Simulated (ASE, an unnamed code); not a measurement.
# AlP(110)/C(100) interface (210 atoms): geometry optimisation, part 2 of 3

How does AlP(110)/C(100) interface (210 atoms) relax, and what do bonds, charges and levels look like afterwards?

unnamed code; Kohn-Sham DFT, revPBE, PAW (set soft_2), plane waves.

The cell: 24 Al, 24 P and 162 C. The host structure and its lattice constant were typed by rule, without a check against the phase diagram. The main run has no spin polarisation. The Brillouin zone is sampled at Γ only, in a cell whose shortest periodic width is 13 Å.

So far. Step 2 (Single point at the start): Neighbours are counted within 1.85 Å (C-C), 2.62 Å (C-Al), 2.23 Å (C-P), 2.83 Å (Al-P).

### 3. Relaxation

The atoms are relaxed in the fixed cell, aiming at the force tolerance of the input.

Contents of input.yaml:

```yaml
crystal:
  lattice:
    - [12.8364, 0.0, 0.0]
    - [-2.40095, 13.26659, 0.0]
    - [0.0, 0.0, 22.29349]
  atoms:
    [... the 210 atom lines of step 2 ...]
kpoints:
  mp_grid: { grid: [1, 1, 1] }
hamiltonian:
  xc: revpbe
scf:
  occupations: { method: fermi_dirac, width: 0.05 }
output:
  forces: true
relax:
  f_tol: 0.03
  max_steps: 91
```

Run with:

```sh
$ dft run input.yaml --threads 4 --pin off --max-ram 8192MiB --backend cpu --events-out ev --progress --plain --runs-dir out
```

Numbers of over 12 decimals in the logs are rounded to 6 here.

The log of the run:

```text
[...]
Crystal: 210 atoms, lattice volume = 3796.476 Å³
Basis set: ecut = 420 eV, 74269 PW (Γ), exchange–correlation on 180×192×300 points (8 copies of the dense FFT grid, shifted against one another)
Bands: 630, of which v1, the nominal top of the filled ones, is band 420 counted from 1 (419 counted from 0)
Symmetry: 1 space group operations
[...]
k-points: 1
[...]
SCF iter   1: F=—  HF=-71778.110903 eV  |F-HF|=—  |Δ(HF+E_count)|=         —  Δρ=2.30e-2  dr2=3.19e2  ethr=1.77e-3  ⟨swp⟩=7.0  Hψ=3266  notcnv=0  defer=155
[...]
SCF iter  11: F=-71770.238416 eV  HF=-71770.238417 eV  |F-HF|=1.77e-6  |Δ(HF+E_count)|=   4.90e-6  Δρ=9.43e-6  dr2=6.60e-6  ethr=2.68e-9  ⟨swp⟩=4.0  Hψ=1528  notcnv=0
SCF 1 converged in 11 iterations: F = -71770.238416 eV  dr2 = 6.60e-6
[...]
relax step   1: F+E_penalty+E_count = -71770.23841556 eV  Δ(F+E_penalty+E_count) = +0.000e0 eV  max|allowed force component| = 4.320e0 eV/Å  Δτ_max = 0.0000 Å  (11 SCF iters, dr2 threshold 2.25e-5 eV, accepted)
[...]
relax step   2: F+E_penalty+E_count = -71783.61631836 eV  Δ(F+E_penalty+E_count) = -1.338e1 eV  max|allowed force component| = 2.494e0 eV/Å  Δτ_max = 0.1949 Å  (8 SCF iters, dr2 threshold 1.00e-4 eV, accepted)
[...]
relax step   3: F+E_penalty+E_count = -71791.48201636 eV  Δ(F+E_penalty+E_count) = -7.866e0 eV  max|allowed force component| = 1.442e0 eV/Å  Δτ_max = 0.1949 Å  (10 SCF iters, dr2 threshold 1.00e-4 eV, accepted)
relax step   4: F+E_penalty+E_count = -71797.83252052 eV  Δ(F+E_penalty+E_count) = -6.351e0 eV  max|allowed force component| = 1.927e0 eV/Å  Δτ_max = 0.1950 Å  (11 SCF iters, dr2 threshold 1.00e-4 eV, accepted)
relax step   5: F+E_penalty+E_count = -71804.55634006 eV  Δ(F+E_penalty+E_count) = -6.724e0 eV  max|allowed force component| = 2.997e0 eV/Å  Δτ_max = 0.1977 Å  (10 SCF iters, dr2 threshold 1.00e-4 eV, accepted)
relax step   6: F+E_penalty+E_count = -71812.35185686 eV  Δ(F+E_penalty+E_count) = -7.796e0 eV  max|allowed force component| = 4.285e0 eV/Å  Δτ_max = 0.1987 Å  (10 SCF iters, dr2 threshold 1.00e-4 eV, accepted)
relax step   7: F+E_penalty+E_count = -71821.93091833 eV  Δ(F+E_penalty+E_count) = -9.579e0 eV  max|allowed force component| = 7.511e0 eV/Å  Δτ_max = 0.1947 Å  (12 SCF iters, dr2 threshold 1.00e-4 eV, accepted)
relax step   8: F+E_penalty+E_count = -71828.49937485 eV  Δ(F+E_penalty+E_count) = -6.568e0 eV  max|allowed force component| = 1.121e1 eV/Å  Δτ_max = 0.1961 Å  (12 SCF iters, dr2 threshold 1.00e-4 eV, accepted)
relax step   9: F+E_penalty+E_count = -71833.41688453 eV  Δ(F+E_penalty+E_count) = -4.918e0 eV  max|allowed force component| = 6.918e0 eV/Å  Δτ_max = 0.2000 Å  (11 SCF iters, dr2 threshold 1.00e-4 eV, accepted)
relax step  10: F+E_penalty+E_count = -71835.59534779 eV  Δ(F+E_penalty+E_count) = -2.178e0 eV  max|allowed force component| = 9.445e0 eV/Å  Δτ_max = 0.1947 Å  (11 SCF iters, dr2 threshold 1.00e-4 eV, accepted)
relax step  11: F+E_penalty+E_count = -71837.97127760 eV  Δ(F+E_penalty+E_count) = -2.376e0 eV  max|allowed force component| = 4.381e0 eV/Å  Δτ_max = 0.2000 Å  (10 SCF iters, dr2 threshold 1.00e-4 eV, accepted)
relax step  12: F+E_penalty+E_count = -71839.70403539 eV  Δ(F+E_penalty+E_count) = -1.733e0 eV  max|allowed force component| = 2.489e0 eV/Å  Δτ_max = 0.1946 Å  (9 SCF iters, dr2 threshold 1.00e-4 eV, accepted)
relax step  13: F+E_penalty+E_count = -71841.01914395 eV  Δ(F+E_penalty+E_count) = -1.315e0 eV  max|allowed force component| = 3.472e0 eV/Å  Δτ_max = 0.2000 Å  (10 SCF iters, dr2 threshold 1.00e-4 eV, accepted)
relax step  14: F+E_penalty+E_count = -71841.22667824 eV  Δ(F+E_penalty+E_count) = -2.075e-1 eV  max|allowed force component| = 7.109e0 eV/Å  Δτ_max = 0.1946 Å  (10 SCF iters, dr2 threshold 1.00e-4 eV, accepted)
relax step  15: F+E_penalty+E_count = -71841.47068031 eV  Δ(F+E_penalty+E_count) = -2.440e-1 eV  max|allowed force component| = 7.492e-1 eV/Å  Δτ_max = 0.2000 Å  (12 SCF iters, dr2 threshold 1.00e-4 eV, accepted)
relax step  16: F+E_penalty+E_count = -71841.74681065 eV  Δ(F+E_penalty+E_count) = -2.761e-1 eV  max|allowed force component| = 8.433e-1 eV/Å  Δτ_max = 0.1736 Å  (11 SCF iters, dr2 threshold 3.51e-5 eV, accepted)
relax step  17: F+E_penalty+E_count = -71841.81037074 eV  Δ(F+E_penalty+E_count) = -6.356e-2 eV  max|allowed force component| = 2.520e-1 eV/Å  Δτ_max = 0.0477 Å  (10 SCF iters, dr2 threshold 4.44e-5 eV, accepted)
relax step  18: F+E_penalty+E_count = -71841.83746560 eV  Δ(F+E_penalty+E_count) = -2.709e-2 eV  max|allowed force component| = 2.087e-1 eV/Å  Δτ_max = 0.0461 Å  (13 SCF iters, dr2 threshold 5.67e-6 eV, accepted)
relax step  19: F+E_penalty+E_count = -71841.85750438 eV  Δ(F+E_penalty+E_count) = -2.004e-2 eV  max|allowed force component| = 2.604e-1 eV/Å  Δτ_max = 0.0902 Å  (15 SCF iters, dr2 threshold 3.89e-6 eV, accepted)
relax step  20: F+E_penalty+E_count = -71841.87185914 eV  Δ(F+E_penalty+E_count) = -1.435e-2 eV  max|allowed force component| = 1.664e-1 eV/Å  Δτ_max = 0.0239 Å  (8 SCF iters, dr2 threshold 4.65e-5 eV, accepted)
relax step  21: F+E_penalty+E_count = -71841.89124207 eV  Δ(F+E_penalty+E_count) = -1.938e-2 eV  max|allowed force component| = 1.411e-1 eV/Å  Δτ_max = 0.0616 Å  (11 SCF iters, dr2 threshold 1.13e-5 eV, accepted)
relax step  22: F+E_penalty+E_count = -71841.90393006 eV  Δ(F+E_penalty+E_count) = -1.269e-2 eV  max|allowed force component| = 2.121e-1 eV/Å  Δτ_max = 0.0924 Å  (12 SCF iters, dr2 threshold 8.13e-6 eV, accepted)
relax step  23: F+E_penalty+E_count = -71841.91672766 eV  Δ(F+E_penalty+E_count) = -1.280e-2 eV  max|allowed force component| = 1.688e-1 eV/Å  Δτ_max = 0.0524 Å  (11 SCF iters, dr2 threshold 3.23e-5 eV, accepted)
relax step  24: F+E_penalty+E_count = -71841.94390822 eV  Δ(F+E_penalty+E_count) = -2.718e-2 eV  max|allowed force component| = 2.465e-1 eV/Å  Δτ_max = 0.1334 Å  (12 SCF iters, dr2 threshold 1.80e-5 eV, accepted)
[...]
relax step  26: F+E_penalty+E_count = -71842.00236393 eV  Δ(F+E_penalty+E_count) = +1.412e-2 eV  max|allowed force component| = 7.726e-1 eV/Å  Δτ_max = 0.1960 Å  (7 SCF iters, dr2 threshold 6.79e-5 eV, rejected (line search))
relax step  27: F+E_penalty+E_count = -71842.05243050 eV  Δ(F+E_penalty+E_count) = -3.595e-2 eV  max|allowed force component| = 2.490e-1 eV/Å  Δτ_max = 0.0980 Å  (14 SCF iters, accepted)
[...]
relax step  31: F+E_penalty+E_count = -71842.13435247 eV  Δ(F+E_penalty+E_count) = -2.757e-2 eV  max|allowed force component| = 2.689e-1 eV/Å  Δτ_max = 0.0752 Å  (7 SCF iters, dr2 threshold 1.02e-5 eV, accepted)
relax step  32: F+E_penalty+E_count = -71842.20279712 eV  Δ(F+E_penalty+E_count) = -6.844e-2 eV  max|allowed force component| = 4.543e-1 eV/Å  Δτ_max = 0.1253 Å  (6 SCF iters, dr2 threshold 7.23e-5 eV, accepted)
relax step  33: F+E_penalty+E_count = -71842.38667974 eV  Δ(F+E_penalty+E_count) = -1.839e-1 eV  max|allowed force component| = 6.566e-1 eV/Å  Δτ_max = 0.1937 Å  (6 SCF iters, dr2 threshold 1.00e-4 eV, accepted)
relax step  34: F+E_penalty+E_count = -71842.59541466 eV  Δ(F+E_penalty+E_count) = -2.087e-1 eV  max|allowed force component| = 6.442e-1 eV/Å  Δτ_max = 0.2000 Å  (7 SCF iters, dr2 threshold 1.00e-4 eV, accepted)
relax step  35: F+E_penalty+E_count = -71842.74869970 eV  Δ(F+E_penalty+E_count) = -1.533e-1 eV  max|allowed force component| = 4.165e-1 eV/Å  Δτ_max = 0.1937 Å  (6 SCF iters, dr2 threshold 1.00e-4 eV, accepted)
relax step  36: F+E_penalty+E_count = -71842.79737896 eV  Δ(F+E_penalty+E_count) = -4.868e-2 eV  max|allowed force component| = 1.297e-1 eV/Å  Δτ_max = 0.0446 Å  (6 SCF iters, dr2 threshold 7.25e-5 eV, accepted)
relax step  37: F+E_penalty+E_count = -71842.80489185 eV  Δ(F+E_penalty+E_count) = -7.513e-3 eV  max|allowed force component| = 9.845e-2 eV/Å  Δτ_max = 0.0259 Å  (8 SCF iters, dr2 threshold 1.63e-6 eV, accepted)
relax step  38: F+E_penalty+E_count = -71842.80751888 eV  Δ(F+E_penalty+E_count) = -2.627e-3 eV  max|allowed force component| = 4.013e-2 eV/Å  Δτ_max = 0.0120 Å  (8 SCF iters, dr2 threshold 9.40e-7 eV, accepted)
[...]
relax step  39: F+E_penalty+E_count = -71842.80812054 eV  Δ(F+E_penalty+E_count) = -6.017e-4 eV  max|allowed force component| = 2.071e-2 eV/Å  Δτ_max = 0.0044 Å  (8 SCF iters, accepted)
SCF converged after 8 iterations
Free energy (F): -71842.808121 eV
[...]
Internal energy: -71842.743526 eV  (E = F + TS)
E sigma→0 (E₀):  -71842.775823 eV
Entropy (-TS):   -0.064595 eV (-0.308 meV/atom)
Fermi energy:    2.342041 eV
[...]
--- Forces (eV/Å), atoms counted from 1 ---
  atom   1  Al     0.00129947     0.00053255     0.00136879
  atom   2  P     -0.00081583    -0.00002802    -0.00211832
  atom   3  Al     0.00220839    -0.00005775     0.00003824
  atom   4  P     -0.00230522     0.00103149     0.00015613
  atom   5  Al    -0.00060845    -0.00061844     0.00087770
  atom   6  P      0.00527742    -0.00421423    -0.00102398
  atom   7  Al    -0.00018015    -0.00028395    -0.00000777
  atom   8  P      0.00127407    -0.00002772     0.00031366
  atom   9  Al     0.00092345     0.00019003    -0.00046879
  atom  10  P     -0.00046907     0.00053604    -0.00071503
  atom  11  Al    -0.00025496    -0.00093798    -0.00080714
  atom  12  P     -0.00114326     0.00028647     0.00235966
  atom  13  Al     0.00073785     0.00304264     0.00198374
  atom  14  P     -0.00001716    -0.00024722    -0.00025651
[...]
atom 209  C     -0.00046472    -0.01079353     0.00119641
  atom 210  C     -0.00085993    -0.00125187    -0.00211064
  max |Σ_I F_I| component: 2.51e-4 eV/Å
--- Relaxed structure (39 steps of the walk, 38 accepted, 0 SCFs on fresh bases) ---
  F+E_penalty+E_count = -71842.80812054 eV   max|allowed force component| = 2.071e-2 eV/Å
  atoms:
    - { symbol: Al, position: [-0.026331, -0.034171, 0.304043] }
    - { symbol: P, position: [0.055114, 0.346707, 0.272125] }
    - { symbol: Al, position: [0.992277, 0.246449, 0.356733] }
    - { symbol: P, position: [0.063782, 0.097954, 0.361966] }
[...]
- { symbol: C, position: [0.051626, 0.242050, 0.719279] }
```

The job ended after 19 min (4 threads of Intel Xeon 6975P-C (Granite Rapids), shared host; peak memory 5.6 GiB).

The steps of the relaxation (22 of 39):

```
step  energy less that of the first step (eV)  largest force component (eV/Å)
   1                                   0.0000                          4.3201
   3                                 -21.2436                          1.4418
   5                                 -34.3179                          2.9973
   6                                 -42.1134                          4.2848
   8                                 -58.2610                         11.2105
  10                                 -65.3569                          9.4446
  12                                 -69.4656                          2.4892
  14                                 -70.9883                          7.1093
  15                                 -71.2323                          0.7492
  17                                 -71.5720                          0.2520
  19                                 -71.6191                          0.2604
  21                                 -71.6528                          0.1411
  23                                 -71.6783                          0.1688
  25                                 -71.7781                          0.2606
  26                                 -71.7639                          0.7726
  28                                 -71.8394                          0.1681
  30                                 -71.8684                          0.1652
  32                                 -71.9644                          0.4543
  34                                 -72.3570                          0.6442
  35                                 -72.5103                          0.4165
  37                                 -72.5665                          0.0985
  39                                 -72.5697                          0.0207
```

Relaxation step 26 was tried and not accepted.

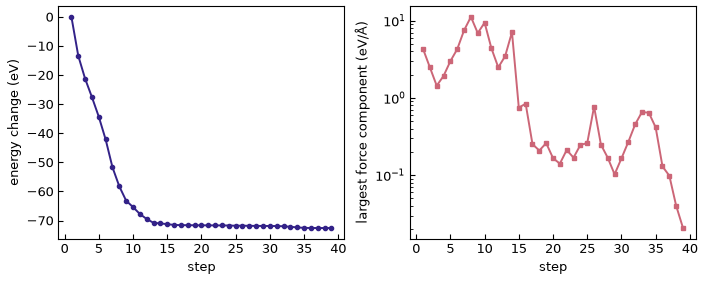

Energy and largest force along the relaxation.

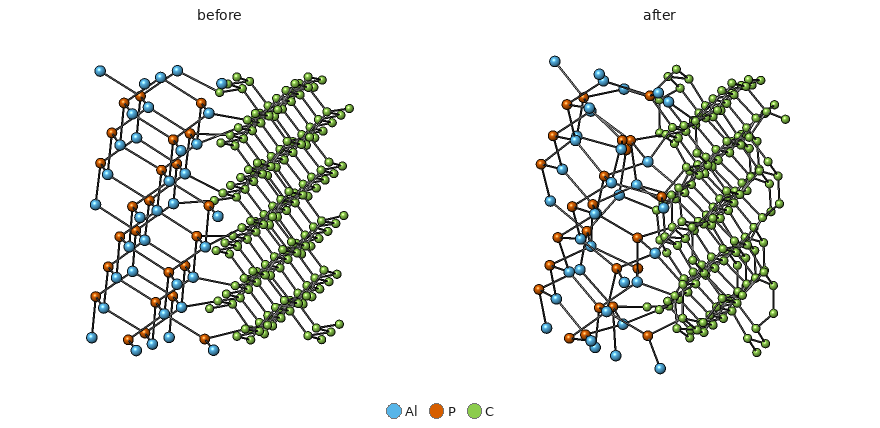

The structure before and after the relaxation, drawn at the same scale. Bonds to atoms that aren't drawn are left out.

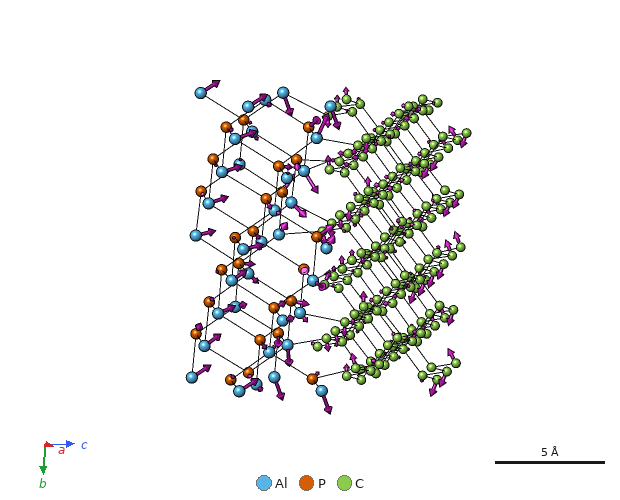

Displacements in the relaxation, scaled; the longest in the cell stands for 1.35 Å. Bonds to atoms that aren't drawn are left out. Some periodic images of atoms are drawn too.

The atoms that moved most (Å):

```
atom      dx      dy     dz  length
Al41  -0.734  -0.962  0.601   1.351
 P36  -0.881  -0.313  0.582   1.101
 Al5  -0.420   0.928  0.403   1.095
Al23  -0.623   0.870  0.179   1.085
Al29   0.396   0.858  0.485   1.062
Al17   0.725   0.523  0.454   1.003
 Al1  -0.267  -0.454  0.781   0.942
Al37  -0.186  -0.274  0.880   0.940
```

The relaxation changed the energy by -346 meV/atom, and atoms moved by 0.42 Å r.m.s., 1.4 Å at most.

### 4. Structure statistics after relaxation

Bonds before and after, by the cutoffs listed below:

```
pair  bonds before  bonds after  mean before (Å)  mean after (Å)  spread before (Å)  spread after (Å)
 C-C           270          293            1.542           1.544              0.027             0.057
C-Al             6           14            2.142           2.047              0.077             0.044
 C-P             4           12            2.104           1.975              0.086             0.118
Al-P            80           75            2.372           2.382              0.033             0.075
```

Normalised to the volume that the atoms fill. Pair distribution functions g(r), in bins of 0.2 Å:

```
r (Å)  total   C-C  C-Al   C-P  Al-Al   Al-P   P-P
 1.30   0.22  0.37  0.00  0.00   0.00   0.00  0.00
 1.50   3.91  6.56  0.00  0.00   0.00   0.00  0.00
 1.70   0.56  0.92  0.00  0.07   0.00   0.00  0.00
 1.90   0.10  0.00  0.17  0.41   0.00   0.00  0.00
 2.10   0.17  0.07  0.56  0.19   0.00   0.00  0.00
 2.30   1.30  1.55  0.00  0.00   0.00  14.46  0.00
 2.50   2.95  4.72  0.07  0.04   0.00   4.33  0.00
 2.70   1.24  2.02  0.11  0.03   0.00   0.41  0.00
 2.90   1.61  2.41  0.41  0.57   0.00   0.00  0.00
 3.10   0.97  1.42  0.42  0.22   0.29   0.16  0.31
 3.30   0.41  0.34  0.36  0.35   4.56   0.39  0.79
 3.50   0.98  1.38  0.32  0.34   1.47   0.59  0.96
 3.70   0.90  1.18  0.23  0.30   3.83   0.85  2.93
 3.90   1.45  1.98  0.21  0.28   5.51   0.67  6.86
 4.10   0.72  0.77  0.37  0.42   2.08   1.61  4.15
 4.30   1.29  1.80  0.45  0.48   0.63   1.41  1.10
 4.50   1.34  1.88  0.46  0.40   0.70   2.06  0.43
 4.70   1.11  1.47  0.42  0.39   0.53   2.90  0.52
 4.90   0.78  1.01  0.46  0.32   0.36   1.08  0.36
 5.10   0.86  1.16  0.35  0.39   0.89   0.83  0.34
 5.30   0.98  1.31  0.44  0.51   0.72   0.67  0.82
 5.50   0.80  0.89  0.60  0.60   1.06   1.25  0.86
 5.70   1.19  1.56  0.65  0.56   0.80   0.90  0.54
 5.90   0.66  0.68  0.59  0.52   0.93   1.46  0.50
 6.10   0.60  0.61  0.57  0.47   0.47   1.49  0.55
 6.30   0.91  1.12  0.56  0.56   1.10   0.59  0.81
 6.50   0.80  0.90  0.58  0.56   1.85   0.55  1.45
 6.70   1.12  1.40  0.68  0.56   1.69   0.78  2.57
```

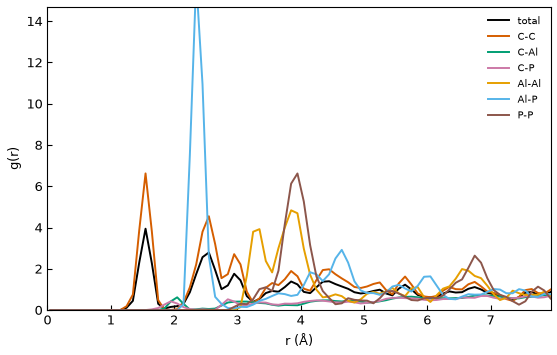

Pair distribution functions, lightly smoothed, with peaks cut at 14.

Bonds by pair of elements; cutoffs follow the first minimum of g(r), held within bounds set by covalent radii, and pairs that aren't listed don't count as bonded:

```
pair A-B  cutoff (Å)  bonds  mean length (Å)  spread (Å)  shortest (Å)  B about A  A about B
     C-C        1.85    293             1.54       0.057          1.38       3.62       3.62
    C-Al         2.3     14             2.05       0.044          1.94      0.086      0.583
     C-P        2.23     12             1.98       0.118          1.78      0.074        0.5
    Al-P        2.88     75             2.38       0.075          2.26       3.12       3.12
```

How many atoms have how many bonded neighbours:

```
element  mean  2   3    4  5
     Al  3.71  0   8   15  1
      C  3.78  3  30  129  0
      P  3.62  0   9   15  0
```

Bond angles (no mean is given where the spread exceeds 20°):

```
  angle  count  mean (°)  spread (°)
  C-C-C    794       109         7.2
 P-Al-P     86       112        11.8
Al-P-Al     85       106        12.5
 Al-C-C     40       111        19.8
  C-C-P     32       114        14.3
```

Bond length by coordination (bonds to H left out):

```
element  coordination  atoms  mean bond length (Å)
     Al             3      8                  2.33
     Al             4     15                  2.33
     Al             5      1                  2.35
      C             2      3                  1.46
      C             3     30                  1.50
      C             4    129                  1.58
      P             3      9                  2.34
      P             4     15                  2.32
```

Counting bonds as in the table, 62 % of Al atoms have 4, 80 % of C atoms have 4 and 62 % of P atoms have 4 bonded neighbours. The C-C-C angle averages 109° with a spread of 7°.

(Continued in part 3 of 3.)

[Logs are printed without paths, hosts, clocks, repeated set-up lines and the standing remarks that a program may print on its own settings, such as how far it seeks lower states.]

[Hosts, paths, dates, database ids (printed as entryN), source tags and the programs' standing remarks are cut or masked in the printed files.]
